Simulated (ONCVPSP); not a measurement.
# An ONCV potential for Sn, from input to tests

Do these settings give a usable potential? It is generated, then checked for transferability, scattering, ghosts and hardness.

Program: ONCVPSP 4.0.1.1 (patched build). Reference atom: PBE, scalar-relativistic, spherical and spin-unpolarised. All values are calculated.

### Step 1. The atom and the settings

Typed settings, in words:

```
element                 : tin (Sn, Z = 50)
type                    : optimised norm-conserving Vanderbilt (ONCV)
frozen core             : [Ar] 3d10
valence charge          : 22
reference configuration : 4s2 4p6 4d10 5s2 5p1 (charge +1)
partial waves           : 4s+5s: rc 1.30 bohr, ncon 4, nbas 7, qcut 11.4 1/bohr, 2 projectors; 4p+5p: rc 1.35 bohr, ncon 4, nbas 7, qcut 13 1/bohr, 2 projectors; 4d: rc 1.20 bohr, ncon 4, nbas 8, qcut 10.9 1/bohr, 1 projector
local potential         : polynomial inside 0.90 bohr (lpopt 5, dvloc0 2 Ha)
core correction         : Teter function, fcfact 2.75, rcfact 0.98
```

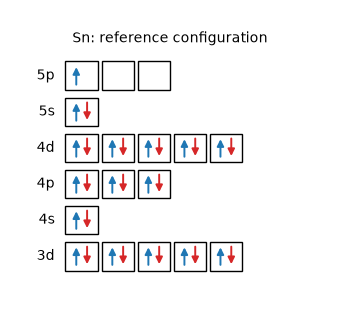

The outer shells as boxes. The arrows follow Hund's rule for the drawing; the calculation itself is spin-unpolarised.

An earlier all-electron run gives the scale for the radii.

All-electron outer shells of the reference configuration (PBE, scalar-relativistic, ld1.x):

| shell | level (eV) | outermost node (bohr) | outermost maximum (bohr) |
| --- | --- | --- | --- |
| 3p | -706.82 | 0.14 | 0.30 |
| 3d | -481.43 | – | 0.25 |
| 4s | -141.92 | 0.40 | 0.74 |
| 4p | -97.69 | 0.41 | 0.79 |
| 4d | -33.81 | 0.39 | 0.88 |
| 5s | -17.81 | 0.98 | 1.99 |
| 5p | -10.25 | 1.08 | 2.43 |

### Step 2. Generating the potential

The input, Sn.dat:

```
# ATOM AND REFERENCE CONFIGURATION
# atsym  z   nc   nv     iexc    psfile
  Sn 50.00    6    5        4      upf
#
#   n    l    f
    1    0    2.00
    2    0    2.00
    2    1    6.00
    3    0    2.00
    3    1    6.00
    3    2   10.00
    4    0    2.00
    4    1    6.00
    4    2   10.00
    5    0    2.00
    5    1    1.00
#
# PSEUDOPOTENTIAL AND OPTIMIZATION
# lmax
    2
#
#   l,   rc,      ep,       ncon, nbas, qcut
    0    1.30    0.00    4    7   11.40
    1    1.35    0.00    4    7   13.00
    2    1.20    0.00    4    8   10.90
#
# LOCAL POTENTIAL
# lloc, lpopt,  rc(5),   dvloc0
    4    5    0.90    2.00
#
# VANDERBILT-KLEINMAN-BYLANDER PROJECTORs
# l, nproj, debl
    0    2    0.80
    1    2    1.00
    2    1    1.40
#
# MODEL CORE CHARGE
# icmod, fcfact, rcfact
    3    2.75    0.98
#
# LOG DERIVATIVE ANALYSIS
# epsh1, epsh2, depsh
   -7.00    5.00    0.04
#
# OUTPUT GRID
# rlmax, drl
    6.00    0.01
#
# TEST CONFIGURATIONS
# ncnf
    4
# nvcnf
#   n    l    f
    5
    4    0    2.00
    4    1    6.00
    4    2   10.00
    5    0    2.00
    5    1    2.00
#
    5
    4    0    2.00
    4    1    6.00
    4    2   10.00
    5    0    2.00
    5    1    0.00
#
    5
    4    0    2.00
    4    1    6.00
    4    2   10.00
    5    0    1.00
    5    1    0.00
#
    5
    4    0    2.00
    4    1    6.00
    4    2   10.00
    5    0    2.00
    5    1    1.50
#
```

On the command line:

```sh
oncvpsp.x < Sn.dat > Sn.out
```

The output, Sn.out (without the consistency checks and plot data):

```text
ONCVPSP  (Optimized Norm-Conservinng Vanderbilt PSeudopotential)
scalar-relativistic version 4.0.1.1, modified

#   n    l    f        energy (Ha)
    1    0    2.00    -1.0665507E+03
    2    0    2.00    -1.6126054E+02
    2    1    6.00    -1.4479126E+02
    3    0    2.00    -3.1356500E+01
    3    1    6.00    -2.5974974E+01
    3    2   10.00    -1.7692133E+01
    4    0    2.00    -5.2154619E+00
    4    1    6.00    -3.5900451E+00
    4    2   10.00    -1.2423470E+00
    5    0    2.00    -6.5457098E-01
    5    1    1.00    -3.7688501E-01

Reference configufation results
  iterations    25
  all-electron total energy (Ha)   -6.17694963D+03

Begin loop to  construct optimized pseudo wave functions
and semi-local pseudopoentials for all angular momenta

Calculating optimized projector #   1

 for l=   0

    Fraction of norm inside rc  0.945274
    Optimizing pswf for qcut=  11.40 a_B^-1,  ecut=  64.98 Ha
    Residual kinetic energy error=  2.96D-07 Ha

    Energy error per electron        Cutoff
         Ha          eV             Ha
         0.01000     0.27211       33.37
         0.00100     0.02721       42.03
         0.00010     0.00272       49.12
         0.00001     0.00027       55.29

Calculating optimized projector #   2

 for l=   0

    Fraction of norm inside rc  0.071067
    Optimizing pswf for qcut=  11.40 a_B^-1,  ecut=  64.98 Ha
    Residual kinetic energy error=  1.30D-07 Ha

    Energy error per electron        Cutoff
         Ha          eV             Ha
         0.01000     0.27211       28.81
         0.00100     0.02721       39.54
         0.00010     0.00272       47.98
         0.00001     0.00027       54.96

Calculating optimized projector #   1

 for l=   1

    Fraction of norm inside rc  0.918759
    Optimizing pswf for qcut=  13.01 a_B^-1,  ecut=  84.65 Ha
    Residual kinetic energy error=  5.96D-08 Ha

    Energy error per electron        Cutoff
         Ha          eV             Ha
         0.01000     0.27211       34.09
         0.00100     0.02721       49.30
         0.00010     0.00272       60.23
         0.00001     0.00027       68.71

Calculating optimized projector #   2

 for l=   1

    Fraction of norm inside rc  0.040163
    Optimizing pswf for qcut=  13.01 a_B^-1,  ecut=  84.65 Ha
    Residual kinetic energy error=  7.85D-09 Ha

    Energy error per electron        Cutoff
         Ha          eV             Ha
         0.01000     0.27211       14.54
         0.00100     0.02721       38.37
         0.00010     0.00272       52.66
         0.00001     0.00027       63.14

Calculating optimized projector #   1

 for l=   2

    Fraction of norm inside rc  0.658230
    Optimizing pswf for qcut=  10.90 a_B^-1,  ecut=  59.39 Ha
    Residual kinetic energy error=  6.41D-06 Ha

    Energy error per electron        Cutoff
         Ha          eV             Ha
         0.01000     0.27211       35.18
         0.00100     0.02721       44.28
         0.00010     0.00272       51.70
         0.00001     0.00027       58.27

Construct Vanderbilt / Kleinmman-Bylander projectors

B matrix Hermiticity error, ll=   0
   1   2    8.7147E-04

  Orthonormal projector coefficients  2.2267E+01  2.7586E+00

B matrix Hermiticity error, ll=   1
   1   2    4.3280E-04

  Orthonormal projector coefficients  1.3722E+01  1.9020E+00

Model core correction analysis
  based on d2Exc/dn_idn_j

d2excae - all-electron derivatives

   -3.540231D-02   -3.215009D-02   -2.367540D-02   -2.673145D-03
   -1.569219D-03
   -3.215021D-02   -3.031333D-02   -2.387029D-02   -3.132471D-03
   -1.646056D-03
   -2.367559D-02   -2.387038D-02   -2.249171D-02   -7.089230D-03
   -3.691497D-03
   -2.673028D-03   -3.132210D-03   -7.088532D-03   -2.956228D-02
   -2.645337D-02
   -1.569187D-03   -1.645915D-03   -3.690637D-03   -2.645170D-02
   -3.028926D-02

d2excps - pseudofunction derivatives with no core correction

   -3.995576D-02   -3.562928D-02   -2.575359D-02   -3.319298D-03
   -1.895206D-03
   -3.562950D-02   -3.301958D-02   -2.574860D-02   -3.611345D-03
   -1.891857D-03
   -2.575389D-02   -2.574871D-02   -2.377894D-02   -7.327311D-03
   -3.835635D-03
   -3.319217D-03   -3.611105D-03   -7.326616D-03   -2.963354D-02
   -2.648955D-02
   -1.895195D-03   -1.891726D-03   -3.834776D-03   -2.648788D-02
   -3.030776D-02

rms 2nd derivative error    1.690082E-03

rmatch, rhocmatch    0.5414   41.8337

Teter function model core charge with specified parameters

d2excps - pseudofunction derivatives with core correction

   -3.790084D-02   -3.440918D-02   -2.539407D-02   -3.065599D-03
   -1.783745D-03
   -3.440936D-02   -3.230747D-02   -2.550412D-02   -3.466545D-03
   -1.828703D-03
   -2.539433D-02   -2.550424D-02   -2.365839D-02   -7.288249D-03
   -3.816119D-03
   -3.065512D-03   -3.466301D-03   -7.287555D-03   -2.960175D-02
   -2.647603D-02
   -1.783727D-03   -1.828570D-03   -3.815260D-03   -2.647436D-02
   -3.030202D-02

rms 2nd derivative error    1.163401E-03

Pseudoatom total energy -213.764042

Diagnostic tests using Vanderbilt-Kleinman-Bylander pseudopotentials
  1 or more projectors used as specified by nproj input data

   l    rcore       rmatch      e in        delta e   norm test  slope test

   0   1.3044398   1.3440454  -5.2154619   0.0000073   1.0002760   1.0002617
   0   1.3044398   1.3440454  -0.6545710   0.0000149   1.0000708   1.0000566

   1   1.3521097   1.3931627  -3.5900451   0.0000015   1.0002304   1.0002377
   1   1.3521097   1.3931627  -0.3768850   0.0000123   1.0000815   1.0000667

   2   1.2068416   1.2434840  -1.2423470  -0.0000124   0.9999985   1.0000239

 Testing for bound ghosts
   n   l    E NL Schr. Eq   E Basis Diag.   E Cutoff

   1   0       -5.215455       -5.215454    111.93
   2   0       -0.654556       -0.586547    111.93

   2   1       -3.590044       -3.590040    122.58
   3   1       -0.376873       -0.244549    122.58

   3   2       -1.242359       -1.240312    177.25

 Testing for highly-localized positive-energy ghosts
       l    <radius>/rc     E Basis Diag.   E Cutoff

       0        0.881186       11.642112    111.93  WARNING - GHOST(+)

Test configuration 0

   n   l     f        eae           eps        diff
   1   0  2.0000-1066.55068153
   2   0  2.0000 -161.26053810
   2   1  6.0000 -144.79125816
   3   0  2.0000  -31.35649982
   3   1  6.0000  -25.97497354
   3   2 10.0000  -17.69213282
   4   0  2.0000   -5.21546190   -5.21545457    7.33D-06
   4   1  6.0000   -3.59004514   -3.59004365    1.48D-06
   4   2 10.0000   -1.24234697   -1.24235941   -1.24D-05
   5   0  2.0000   -0.65457098   -0.65455611    1.49D-05
   5   1  1.0000   -0.37688501   -0.37687274    1.23D-05

    Total energies and differences
      AE_ref= -6.17694963D+03  AE_tst= -6.17694963D+03  dif=  0.00D+00
      PS_ref= -2.13764042D+02  PS_tst= -2.13764042D+02  dif= -1.34D-12
      PSP excitation error=  1.34D-12

Test configuration 1

   n   l     f        eae           eps        diff
   1   0  2.0000-1066.25467375
   2   0  2.0000 -160.96597558
   2   1  6.0000 -144.49652697
   3   0  2.0000  -31.06233310
   3   1  6.0000  -25.68079503
   3   2 10.0000  -17.39799707
   4   0  2.0000   -4.92185075   -4.92180441    4.63D-05
   4   1  6.0000   -3.29642165   -3.29640847    1.32D-05
   4   2 10.0000   -0.94956597   -0.94958674   -2.08D-05
   5   0  2.0000   -0.38767815   -0.38766587    1.23D-05
   5   1  2.0000   -0.13576403   -0.13575713    6.90D-06

    Total energies and differences
      AE_ref= -6.17694963D+03  AE_tst= -6.17720227D+03  dif= -2.53D-01
      PS_ref= -2.13764042D+02  PS_tst= -2.14016734D+02  dif= -2.53D-01
      PSP excitation error=  4.97D-05

Test configuration 2

   n   l     f        eae           eps        diff
   1   0  2.0000-1066.90399174
   2   0  2.0000 -161.61071842
   2   1  6.0000 -145.14177741
   3   0  2.0000  -31.70583312
   3   1  6.0000  -26.32432809
   3   2 10.0000  -18.04140377
   4   0  2.0000   -5.56333951   -5.56344162   -1.02D-04
   4   1  6.0000   -3.93780369   -3.93783986   -3.62D-05
   4   2 10.0000   -1.58788824   -1.58788486    3.38D-06
   5   0  2.0000   -0.95884427   -0.95883505    9.22D-06

    Total energies and differences
      AE_ref= -6.17694963D+03  AE_tst= -6.17643687D+03  dif=  5.13D-01
      PS_ref= -2.13764042D+02  PS_tst= -2.13251168D+02  dif=  5.13D-01
      PSP excitation error= -1.12D-04

Test configuration 3

   n   l     f        eae           eps        diff
   1   0  2.0000-1067.35626714
   2   0  2.0000 -162.05694049
   2   1  6.0000 -145.58836272
   3   0  2.0000  -32.15155356
   3   1  6.0000  -26.77004380
   3   2 10.0000  -18.48691268
   4   0  2.0000   -6.00630796   -6.00681241   -5.04D-04
   4   1  6.0000   -4.38002415   -4.38021938   -1.95D-04
   4   2 10.0000   -2.02354475   -2.02351084    3.39D-05
   5   0  1.0000   -1.32156155   -1.32160853   -4.70D-05

    Total energies and differences
      AE_ref= -6.17694963D+03  AE_tst= -6.17529867D+03  dif=  1.65D+00
      PS_ref= -2.13764042D+02  PS_tst= -2.12112738D+02  dif=  1.65D+00
      PSP excitation error= -3.41D-04

Test configuration 4

   n   l     f        eae           eps        diff
   1   0  2.0000-1066.39438291
   2   0  2.0000 -161.10515319
   2   1  6.0000 -144.63576922
   3   0  2.0000  -31.20136348
   3   1  6.0000  -25.81983017
   3   2 10.0000  -17.53701569
   4   0  2.0000   -5.06069916   -5.06066465    3.45D-05
   4   1  6.0000   -3.43528639   -3.43527625    1.01D-05
   4   2 10.0000   -1.08815331   -1.08817078   -1.75D-05
   5   0  2.0000   -0.51537620   -0.51536194    1.43D-05
   5   1  1.5000   -0.25090193   -0.25089216    9.77D-06

    Total energies and differences
      AE_ref= -6.17694963D+03  AE_tst= -6.17710614D+03  dif= -1.57D-01
      PS_ref= -2.13764042D+02  PS_tst= -2.13920582D+02  dif= -1.57D-01
      PSP excitation error=  3.19D-05
```

It took 4.8 s on 1 thread of Neoverse-N1, shared host.

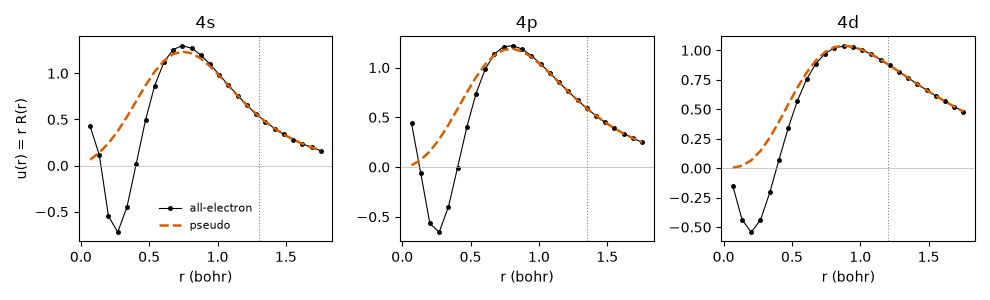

Bound waves of the atom and their pseudo partners (4s, 4p, 4d), with the matching radii dotted. The curves join 26 sampled radii, too few to resolve the innermost nodes.

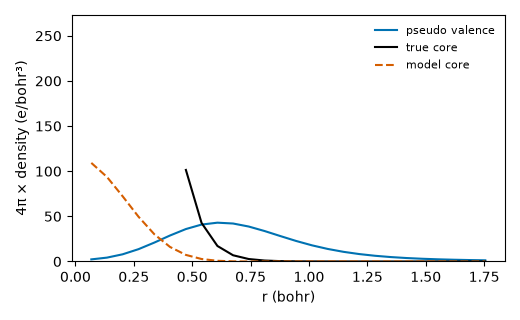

Valence density, true core and model core. The true core is left out near the nucleus, where the program caps it.

### Step 3. Transferability, from the output's test configurations

Excitation and ionisation energies from 4s2 4p6 4d10 5s2 5p1, with the error of the potential.

```csv
valence configuration,charge,ΔE all-electron (eV),error AE − PS (meV)
4s2 4p6 4d10 5s2 5p2,0,-6.875,+1.4
4s2 4p6 4d10 5s2 5p0,+2,13.953,-3.0
4s2 4p6 4d10 5s1 5p0,+3,44.925,-9.3
4s2 4p6 4d10 5s2 5p1.5,+0.5,-4.259,+0.9
```

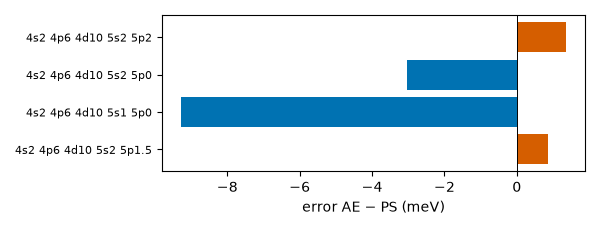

Error of the potential in each test configuration.

### Step 4. Logarithmic derivatives

Taken from the files of the generation run. The phase is arctan(r·R′/R) of the radial function R, unwrapped, with energies in Ha. A pole is an energy at which the radial function vanishes at the test radius. The pseudo phase is shifted by a multiple of π to meet the all-electron one at the reference energy. Levels narrower than the energy grid can be missing from the poles. The last column is the largest difference on the grid between −0.5 and +0.5 Ha.

| channel | radius (bohr) | reference (Ha) | poles AE | poles PS | window around the reference with phases within 0.05 rad (Ha) | largest difference near zero (rad) |
| --- | --- | --- | --- | --- | --- | --- |
| s | 1.32 | -0.65 | -4.46 | -4.46 | the whole range | 0.000 |
| p | 1.37 | -0.38 | -2.74 | -2.74 | the whole range | 0.000 |
| d | 1.22 | -1.24 | 1.18 | 1.15 | the whole range | 0.001 |

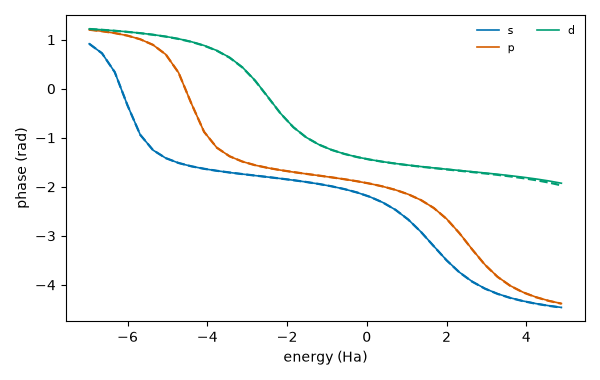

All-electron (solid) and pseudo (dashed) phases against energy.

### Step 5. Convergence and ghost test

From the same output: the cutoffs (Ha) at which the residual kinetic energy of the hardest occupied pseudo-wave falls to 1 and 0.1 mHa per electron are 49 Ha and 60 Ha.

The program's own ghost test: no bound ghost flagged; GHOST(+) flagged for s at 316.8 eV.

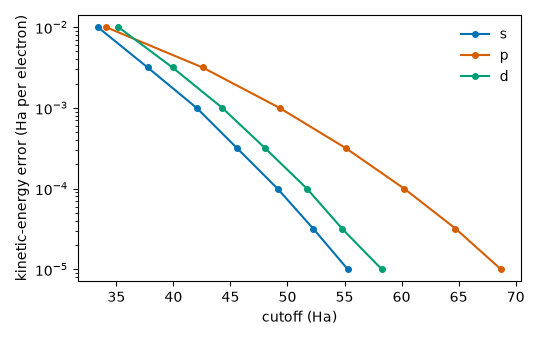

Convergence profile of the first projector's wave in each channel.

### Step 6. Summary of results

```
                                                quantity                               value
  cutoffs for 1 and 0.1 mHa per electron, occupied waves                     49 Ha and 60 Ha
                                            bound ghosts                          none found
                                          GHOST(+) flags                         s at 317 eV
                            largest test error (AE − PS)  -9.3 meV, for 4s2 4p6 4d10 5s1 5p0
largest phase difference near zero energy, channels read                           0.001 rad
 rms error of d²Exc/dn², without and with the model core                   1.69 and 1.16 mHa
```

**Reading.** The worst unpolarised test, 4s2 4p6 4d10 5s1 5p0, is off by 9.3 meV on 44.9 eV; by total energies transferability rates as good. By its cutoff, 49 Ha for the looser tolerance, it is hard. No bound ghost shows below the valence levels. Near zero energy the phases of the channels with partial waves agree within 0.001 rad. The program also flags highly localised states, GHOST(+) (s). These are tests on the free atom; a crystal test is still owed.
